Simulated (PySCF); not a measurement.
**Run report: CH3Se (charge −1), NMR shielding calculation**

CH3Se, charge −1, SMILES C[Se-], computed with GIAO PBE0/pcSseg-1 NMR shielding, non-relativistic, gas phase (PySCF 2.14.0).

The geometry comes from this level: GFN2-xTB, MD frame at 800 fs, 300 K. It belongs to a series of runs on one base structure; here: MD frame at 800 fs, 300 K. Figures and captions count atoms from 1; the log counts them from 0 in places.

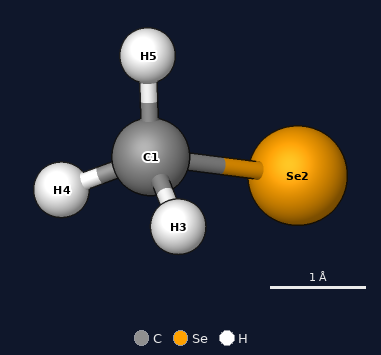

The structure as given in the input (ball-and-stick view, seen at a tilt; atoms are numbered from 1 in the order of the input). Bond lengths as drawn: C–H 1.08 to 1.16 Å and C–Se 1.93 Å.

### The input
```
{"job": {"kind": "nmr", "xc": "PBE0", "basis": "pcSseg-1", "pop": false}, "charge": -1, "multiplicity": 1}
C     -0.273500    -0.570900    -1.386400
Se     1.634800    -0.830000    -1.239500
H     -0.636100    -1.364500    -0.623700
H     -0.715200    -0.829000    -2.341500
H     -0.456900     0.480000    -1.110800
```

The first line tells a small driver script what to run in PySCF; the rest is the geometry in Å.

Run on 1 CPU thread, shared host.

Command:
```bash
OMP_NUM_THREADS=1 python <driver script> task.json out
```

### The program's output
```
coarse grid: 19928 points
cycle   1  E = -2440.8216618171  dE = -1.084e+00  |g| = 6.603e-01  |ddm| = 2.003e+00
cycle   2  E = -2440.8536094150  dE = -3.195e-02  |g| = 2.832e-01  |ddm| = 1.210e+00
cycle   3  E = -2440.8716073592  dE = -1.800e-02  |g| = 1.218e-01  |ddm| = 5.460e-01
cycle   4  E = -2440.8745918835  dE = -2.985e-03  |g| = 2.452e-02  |ddm| = 1.129e-01
cycle   5  E = -2440.8747345255  dE = -1.426e-04  |g| = 1.213e-02  |ddm| = 4.022e-02
cycle   6  E = -2440.8747636509  dE = -2.913e-05  |g| = 5.933e-04  |ddm| = 1.316e-02
cycle   7  E = -2440.8747637076  dE = -5.665e-08  |g| = 1.258e-04  |ddm| = 8.877e-04
final grid: 40400 points
cycle   8  E = -2440.8747568187  dE = -4.758e-09  |g| = 1.006e-04  |ddm| = 4.010e-04
cycle   9  E = -2440.8747568189  dE = -2.028e-10  |g| = 1.009e-04  |ddm| = 2.133e-04
cycle  10  E = -2440.8747568211  dE = -2.168e-09  |g| = 1.819e-05  |ddm| = 1.002e-04
cycle  11  E = -2440.8747568211  dE = -7.140e-11  |g| = 3.138e-06  |ddm| = 1.492e-05
```

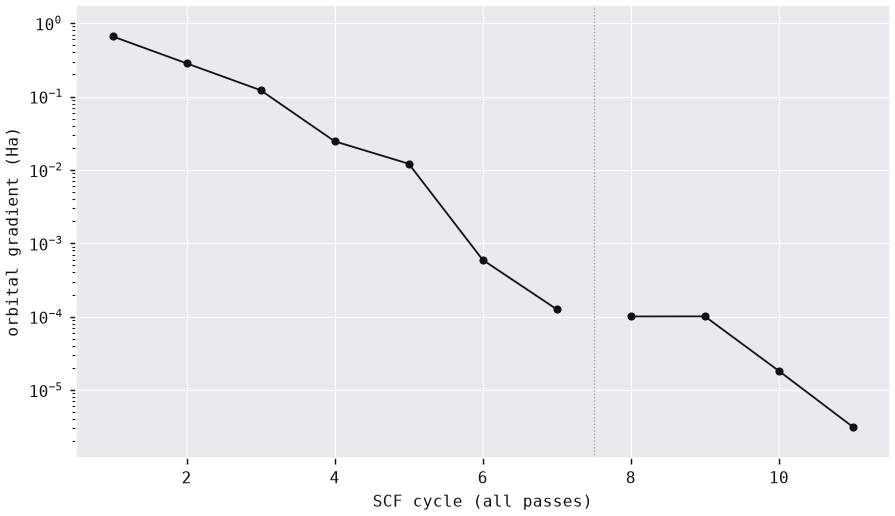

Convergence of the self-consistent field: orbital gradient against the SCF cycle. The dotted line marks the change from a coarse to the final integration grid. The first 7 cycles use a coarse grid, the final grid takes over at cycle 8, and the field converges after 11 cycles in all.

```
converged SCF energy = -2440.8747568211

GIAO shielding tensors (ppm)
atom      isotropic    diamagn.    paramagn.     s11        s22        s33       span
  0 C      174.098     246.364     -72.266    163.679    169.682    188.932     25.252
  1 Se    2063.708    3000.608    -936.900   1636.996   1658.996   2895.131   1258.135
  2 H       26.073      28.900      -2.827     15.451     25.669     37.098     21.648
  3 H       30.492      30.133       0.359     24.407     28.985     38.085     13.677
  4 H       28.321      30.222      -1.901     19.402     27.278     38.284     18.882
```

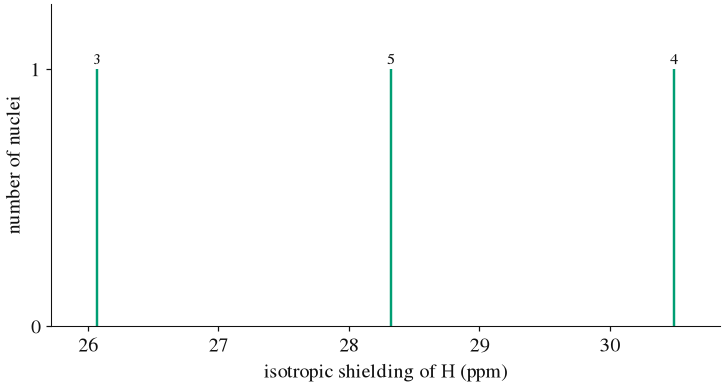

Isotropic shieldings of the hydrogen nuclei in this fixed geometry, labelled by atom number; shielding grows to the right, so chemical shift grows to the left. The least shielded is H3 (26.1 ppm), the most shielded H4 (30.5 ppm).

### Key numbers

```csv
quantity,value
outcome,converged
total energy,−2440.874757 hartree
HOMO,1.23 eV
LUMO,6.32 eV
"isotropic shielding, C",174.1 ppm
"isotropic shielding, Se",2063.7 ppm
"isotropic shielding, H",26.1 to 30.5 ppm
wall time,5.9 s
peak memory,0.36 GiB
```

Spin–orbit coupling is left out, which matters for the heavy atoms. The highest filled orbital lies above zero: either the extra electron isn't bound at this level, or the self-interaction error of the functional lifts the level.

Hardware: one thread of Intel Xeon at 2.5 GHz. The machine was shared with other jobs.
